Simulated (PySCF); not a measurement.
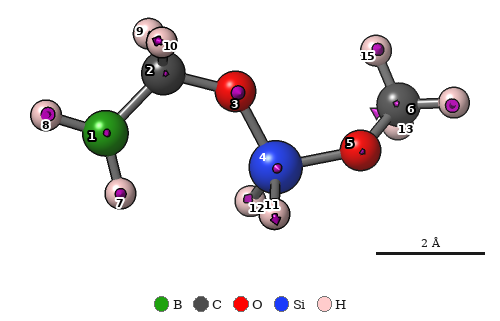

This is a relaxation of C$_{2}$H$_{9}$BO$_{2}$Si. The starting structure is drawn; purple arrows show the displacements, at their true length. The two geometries are superimposed by the best rigid fit.

A ball-and-stick model, seen at a tilt.

The start comes from GFN2-xTB.

Theory: PBE0-D3(BJ)/def2-SVP geometry optimisation, gas phase (PySCF 2.14.0, density-fitted response routines). 

**What did the optimiser do to the structure, and how much energy did it gain?**

Over 15 geometry steps the energy falls by 0.209 eV. Largest force component: 1.2 eV/Å at the start, 0.017 eV/Å at the end. An H atom moves most after the best rigid fit: 0.62 Å. Largest moves by element: H 0.62 Å, O 0.46 Å, Si 0.22 Å, B 0.15 Å, C 0.13 Å. Some distances before and after: B–H 1.165 → 1.210 Å, O–Si 1.616 → 1.661 Å, H–Si 1.469 → 1.501 Å, H–Si 1.456 → 1.484 Å. Bond angles that change, for instance: C–O–Si 132.7° → 126.2°, O–Si–H 99.1° → 105.2°, B–C–H 108.5° → 102.9°. Among other motions, groups turn about O–Si by about 30°, C–O by about 30°. The run took about 2.7 core-minutes on a shared host.
